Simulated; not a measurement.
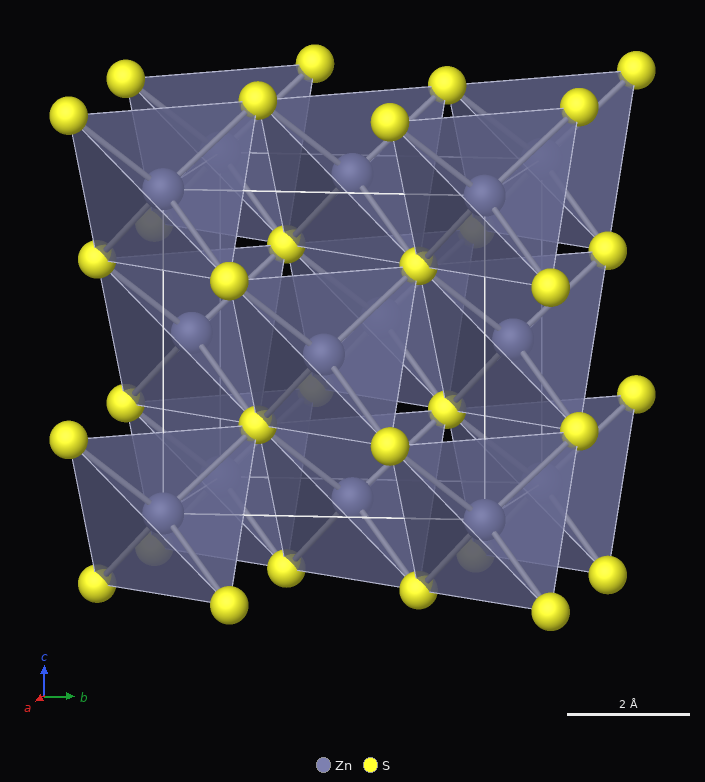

**Figure 1.** The structure as given in the input (polyhedral view of the cell 4 times as large as that of the calculation, set on its symmetry axes, seen slightly off an axis; polyhedra are completed across the faces of the cell).

Wannier-function calculation, with input and output: ZnS

- system: ZnS (2 atoms in the cell)
- method: maximally localised Wannier functions of PBE bands, plane waves, PAW, no spin polarisation

The structure was built on a prototype by a generator. The geometry comes from this level: r2SCAN. It belongs to a series of runs on one base structure; here: anion s p.

## Log
```
scf.n_extra_bands = 6 over 9 filled bands (N_el = 18.0): the run solves 15 bands
Engine: dft, aarch64-unknown-linux-gnu
Pseudopotentials: kind: paw
Pseudopotential: Zn, paw, valence charge 12, recommended cutoff 420 eV (normal), Zn.paw
Pseudopotential: S, paw, valence charge 6, recommended cutoff 420 eV (normal), S.paw
Functional definition: PBE
  parameter kappa = 0.804
  parameter beta = 0.06672455060314922
  exchange = pbe_x(kappa = kappa, mu = beta*pi^2/3)
  correlation = pbe_c(beta = beta)
Crystal: 2 atoms, lattice volume = 39.108 Å³
Basis set: ecut = 420 eV, 749 PW (Γ)
Bands: 15, of which v1, the nominal top of the filled ones, is band 9 counted from 1 (8 counted from 0)
Symmetry: 24 space group operations
Space group: F-43m (ITA 216), of the structure as read, at distance tolerance 3.4e-5 Å
k-points: 16 of 216 (time reversal used)
Non-local potential: Zn, projectors of the file, l = 0: 2, l = 1: 2, l = 2: 3, l = 3: 1
Non-local potential: S, projectors of the file, l = 0: 2, l = 1: 2, l = 2: 2
PAW form: soft (Blöchl's): semilocal exchange-correlation on the pseudo side does not see the compensation charge
PAW one-centre angular grid: Zn, 590 points (default); XC on 64 Gauss nodes
PAW one-centre angular grid: S, 110 points (default); XC on 64 Gauss nodes
Initial density: superposition of atomic densities (neutral atoms: chi_scale 0, normalization atom), corrected by the library's trained network
Initial wavefunctions: pseudopotential atomic-orbital guess
Functional: x = pbe(κ = 0.804, μ = 0.2195149727645171), c = pbe(β = 0.06672455060314922)
SCF iter   1: F=—  HF=-4222.722684 eV  |F-HF|=—  |Δ(HF+E_count)|=         —  Δρ=4.96e-4  dr2=1.06e-4  ethr=1.77e-3  ⟨swp⟩=4.8  Hψ=1197  notcnv=0  defer=60
preconditioner: auto → none  [insulator: Δε(μ)=2.140 eV  Ē_g=13.988 eV  n_scr=14 (ndim 8)  ℏωp=25.2 eV  f_vac=0.025  ε∞_Penn≈4.2]
SCF iter   2: F=—  HF=-4222.722804 eV  |F-HF|=—  |Δ(HF+E_count)|=   1.21e-4  Δρ=5.13e-4  dr2=4.99e-5  ethr=5.89e-7  ⟨swp⟩=2.7  Hψ=585  notcnv=0  defer=60
SCF iter   3: F=—  HF=-4222.722828 eV  |F-HF|=—  |Δ(HF+E_count)|=   2.31e-5  Δρ=1.52e-4  dr2=6.30e-6  ethr=2.77e-7  ⟨swp⟩=2.0  Hψ=345  notcnv=0  defer=59
SCF iter   4: F=—  HF=-4222.722837 eV  |F-HF|=—  |Δ(HF+E_count)|=   9.67e-6  Δρ=5.65e-5  dr2=9.79e-7  ethr=3.50e-8  ⟨swp⟩=2.0  Hψ=342  notcnv=0  defer=60
SCF iter   5: F=—  HF=-4222.722839 eV  |F-HF|=—  |Δ(HF+E_count)|=   1.57e-6  Δρ=3.91e-5  dr2=4.49e-7  ethr=5.44e-9  ⟨swp⟩=2.0  Hψ=358  notcnv=0  defer=60
SCF iter   6: F=-4222.722839 eV  HF=-4222.722839 eV  |F-HF|=2.77e-8  |Δ(HF+E_count)|=   6.84e-7  Δρ=6.72e-6  dr2=1.20e-8  ethr=5.56e-10  ⟨swp⟩=6.1  Hψ=1211  notcnv=0
SCF 1 converged in 6 iterations: F = -4222.722839 eV  dr2 = 1.20e-8
  greatest PAW one-centre occupation: 0.983 electrons in one spin orbital (limit 2), on the Zn atom at site 0 (counted from 0), in its partial waves of l = 2
NSCF: frozen V_eff on 62 k-points
NSCF: frozen V_eff on 32 k-points
the Wannier pass solved 32 of the 512 points of its mesh, and has the states at the others by symmetry: states obtained by the crystal's operations at points that were solved too leave a residual of 3.03e-13 eV (read by the count's bands and the next), within 5.56e-6 eV
SCF converged after 6 iterations
Free energy (F): -4222.722839 eV
Harris-Foulkes:  -4222.722839 eV  (|F-HF|=2.77e-8)
Internal energy: -4222.722839 eV  (E = F + TS)
E sigma→0 (E₀):  -4222.722839 eV
Fermi energy:    5.904339 eV
--- Per-component energies (eV) ---
  E_band       = 6.655976
  E_kinetic    = 238.621632
  E_local      = -2035.192510  (includes V_loc(G=0)·N_el)
  E_nonlocal   = 642.652045
  E_hartree    = 851.229231
  E_xc         = -234.564022
  E_vxc        = -139.771429  (∫ρ·V_xc dr)
  E_paw        = -2428.407616  (= ΣΔE_a)
  E_vpaw       = -402.113584  (= ΣTr[D̂ρ^β])
  E_aug_tail   = -0.000370  (compensation charges beyond the density's cutoff)
  E_ewald      = -1257.061230
  E_smearing   = -0.000000  (= −TS)
  E_closure    = 0.000000  (closes the sum)
  Σ components = -4222.722839   (vs F -4222.722839, Δ=0.00e0)
--- Band table (eV; the first three rows and the last of 16) ---
  k-point 0: bands = ["-7.3005", "-0.4678", "-0.4678", "-0.4678", "0.0430", "0.0430", "5.9043", "5.9043", "5.9043", "8.0510", "12.2654", "12.2654", "12.2654", "17.5285", "17.5285"]
  k-point 1: bands = ["-7.0946", "-0.4620", "-0.4318", "-0.4318", "0.0410", "0.0410", "4.2114", "5.6544", "5.6544", "9.1558", "12.2636", "12.6691", "12.6691", "16.7770", "16.7770"]
  k-point 2: bands = ["-6.6270", "-0.3718", "-0.3718", "-0.3068", "0.0550", "0.0550", "1.9840", "5.2200", "5.2200", "9.3555", "12.9143", "12.9143", "13.7530", "17.3783", "17.3783"]
  k-point 15: bands = ["-6.0328", "-0.3785", "-0.1666", "-0.0782", "0.0661", "0.4045", "1.2842", "3.2395", "3.2737", "10.7321", "11.2585", "14.9083", "14.9243", "18.3285", "19.5900"]
Wannier search: line search 1 of at most 3000: gauge-dependent spread (as the search counts it) 1.9556590 Å², largest recent change 2.0e-1 Å² and fall left 3.1e-4 Å² against conv_tol 1.0e-8 Å², 0 stops escaped
```

## File v_z.tsv
```
# z_ang	v_es[eV]	v_tot[eV]
# format = dft-planar-average/11
# xc	pbe
# density_cutoff_ev	1680
# datasets	Zn=:simpson_from_first_knot:soft	S=:simpson_from_first_knot:soft
# lattice	0.000000000	2.694085834	2.694085834
# lattice	2.694085834	0.000000000	2.694085834
# lattice	2.694085834	2.694085834	0.000000000
# sites	2
# site	30	0.000000000	0.000000000	0.000000000
# site	16	1.347042917	1.347042917	1.347042917
0.000000	-6.221799e-1	-1.263549e1
0.141112	-1.641510e0	-1.397981e1
0.282223	-2.463007e0	-1.493428e1
0.423335	-2.840444e0	-1.529822e1
0.564446	-2.664588e0	-1.500937e1
0.705558	-2.019087e0	-1.414990e1
0.846669	-1.060821e0	-1.289406e1
0.987781	3.397935e-2	-1.144679e1
1.128893	1.080135e0	-9.952263e0
1.270004	2.008575e0	-8.461825e0
1.411116	3.029593e0	-6.830429e0
1.552227	4.351494e0	-4.924679e0
1.693339	5.879947e0	-2.852101e0
1.834451	7.341076e0	-8.413567e-1
1.975562	8.456640e0	8.101955e-1
2.116674	9.116612e0	1.935051e0
2.257785	9.399549e0	2.591530e0
2.398897	9.410859e0	2.806937e0
2.540008	9.200079e0	2.620316e0
2.681120	8.659347e0	2.022102e0
2.822232	7.700333e0	8.350901e-1
2.963343	6.462295e0	-9.519075e-1
3.104455	5.135750e0	-3.076853e0
3.245566	3.829993e0	-5.286142e0
3.386678	2.588623e0	-7.427201e0
3.527790	1.450178e0	-9.371338e0
3.668901	4.078264e-1	-1.108863e1
```

## File wannier.spreads.toml
```
omega_i_ang2 = 8.742196657295011
omega_d_ang2 = 0.010588251689889404
omega_od_ang2 = 0.33699676916475857
omega_total_ang2 = 9.08978167814966
least_projectability = 0.7312586107584955
b_vectors_match_mmn = true
n_iter = 23
converged = true
rejected_fitted_steps = 0

[[wannier]]
r = [0.9705966830385969, 1.7234891512544612, 1.7234891512434156]
spread = 2.272445419504387

[[wannier]]
r = [0.9705966830579056, 0.9705966830452917, 0.9705966830461]
spread = 2.272445419544004

[[wannier]]
r = [1.7234891512560946, 0.9705966830487505, 1.7234891512531427]
spread = 2.272445419545255

[[wannier]]
r = [1.7234891512533606, 1.7234891512517534, 0.9705966830475596]
spread = 2.2724454195567043

[[curvature_check]]
after_line_search = 9
omega_tilde_before_ang2 = 1.9548895062050773
krylov_steps = 28
lowest_ritz_value_ang2 = -1.828136102886131
residual_ang2 = 1.085840777490933e-8
settled = true
first_negative_step = 2
curvature_along_ang2 = -0.6099480189025384
angle_rad = 1.0471265055807883
omega_tilde_after_ang2 = 1.7245655129972597
outcome = "escaped"

[[curvature_check]]
after_line_search = 23
omega_tilde_before_ang2 = 0.347585020854648
krylov_steps = 16
lowest_ritz_value_ang2 = 1.7105618458490892
residual_ang2 = 1.2594064804014494e-8
settled = true
outcome = "no-negative-curvature"
```

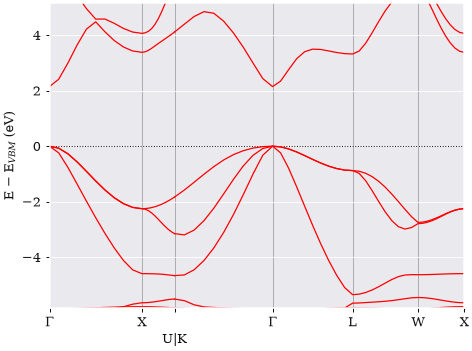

**Figure 2.** Band structure along Γ–X–U|K–Γ–L–W–X, with energies from the valence-band top. There is a gap of 2.15 eV on this path, direct, at Γ.

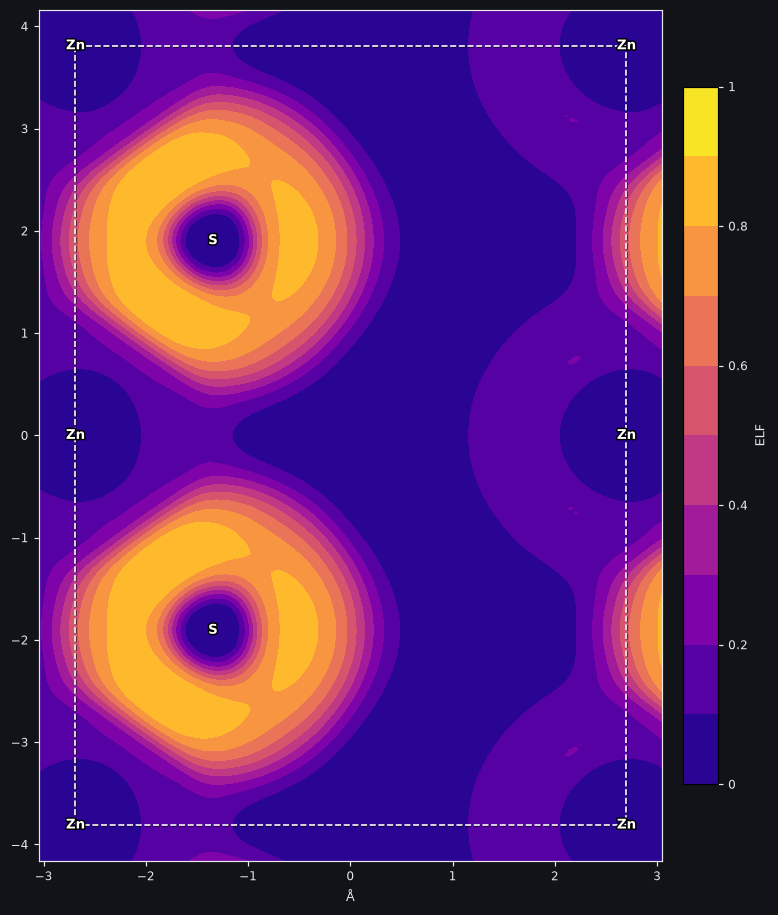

**Figure 3.** Electron localisation function on the (011) plane of the conventional cell. Zn–S (2.33 Å): the ELF is about 0.55 at the midpoint. In a PAW calculation such maps are meaningful between the atoms, not at the nuclei.

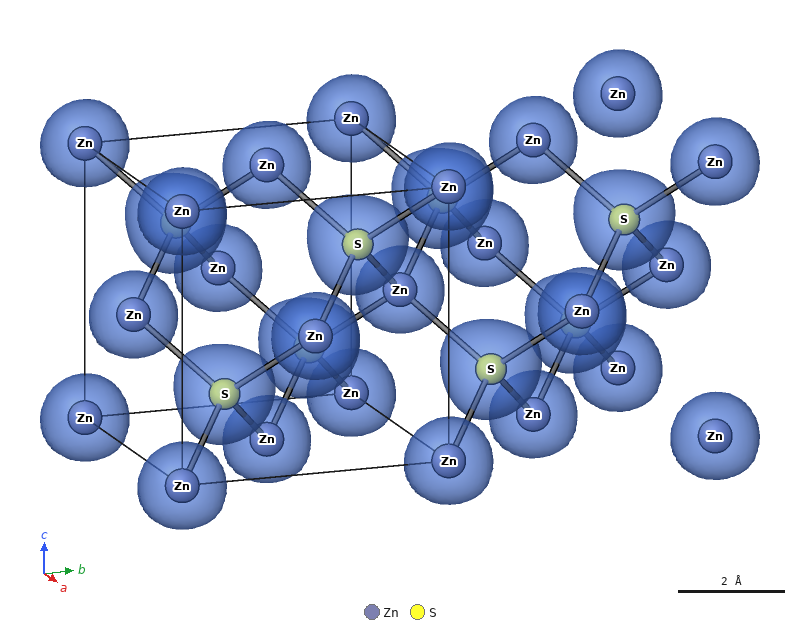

**Figure 4.** Isosurface of the valence charge density (pseudo) at 0.6 e/Å³ (blue), seen at an oblique angle. Sticks mark near contacts. The outline is the cell set on symmetry axes. At this value the density breaks into separate islands; it holds about 70 % of the electrons treated as valence. It is pinched off along the Zn–S (2.33 Å) contacts. On the grid the lowest density along these lines, outside the cores, is 0.48 e/Å³ (Zn–S, 2.33 Å).

This output came from the following input.

## The input
```yaml
crystal:
  lattice:
    - [0.0, 2.6940858343, 2.6940858343]
    - [2.6940858343, 0.0, 2.6940858343]
    - [2.6940858343, 2.6940858343, 0.0]
  atoms:
    - { symbol: Zn, position: [0.0, 0.0, 0.0] }
    - { symbol: S, position: [0.25, 0.25, 0.25] }
kpoints:
  mp_grid: { grid: [6, 6, 6] }
  band_path:
    path:
      - [[0.0, 0.0, 0.0], [-0.5, -0.5, -1.037860548998e-33], [-0.375, -0.375, 0.25]]
      - [[-0.375, 2.90583890163e-17, 0.375], [0.0, 0.0, 0.0], [-4.187404962937e-18, -4.187404962937e-18, 0.5], [-0.5, -0.25, 0.25], [-0.5, -0.5, -1.037860548998e-33]]
    npoints: 10
hamiltonian:
  xc: pbe
scf:
  occupations: { method: fixed }
  n_extra_bands: 6
output:
  forces: false
  stress: false
  eigenvalues: true
  wannier:
    kmesh: [8, 8, 8]
    projections: [{ species: S, l: s, shell: 3 }, { species: S, l: p, shell: 3 }]
    minimise: true
    write_hr: true
    conv_tol: 1.0e-08
    max_iter: 3000
  write_density: true
  write_potential: true
  elf: true
  volumetric_format: npy
```

## File wannier.win
```
! dft wannier90 interface
! projections by site (counted from 0) and shell: 1 3S, 1 3P
! states of the run's bands (counted from 1): 1-1, combinations of 2-9
! their least projectability: 0.7313
num_bands = 4
num_wann  = 4
num_iter  = 2000
conv_tol = 1e-8
conv_window = 5
guiding_centres = true
write_hr = true

begin unit_cell_cart
Ang
                      0.0             2.6940858343             2.6940858343
             2.6940858343                      0.0             2.6940858343
             2.6940858343             2.6940858343                      0.0
end unit_cell_cart

begin atoms_frac
Zn                       0.0                      0.0                      0.0
S                       0.25                     0.25                     0.25
end atoms_frac

mp_grid = 8 8 8
```

Command:
```bash
dft run input.yaml --threads 4 --pin off --max-ram 3686MiB --backend cpu --events-out ev --progress --plain --runs-dir out
```

## Summary

```json
{"quantity": "outcome", "value": "converged"}
{"quantity": "space group (tolerance 0.01 Å)", "value": "F-43m (216)"}
{"quantity": "electrons treated", "value": "18"}
{"quantity": "free energy", "value": "−4222.7228 eV"}
{"quantity": "total spread of the Wannier functions", "value": "9.090 Å²"}
{"quantity": "Fermi energy", "value": "5.904 eV"}
{"quantity": "gap on the k-point mesh", "value": "2.15 eV"}
{"quantity": "hardware", "value": "4 threads of Arm Neoverse V2, 24 GiB of memory available, shared host"}
{"quantity": "wall time", "value": "1.4 s (CPU time 4.5 s)"}
{"quantity": "peak memory", "value": "0.34 GiB"}
```
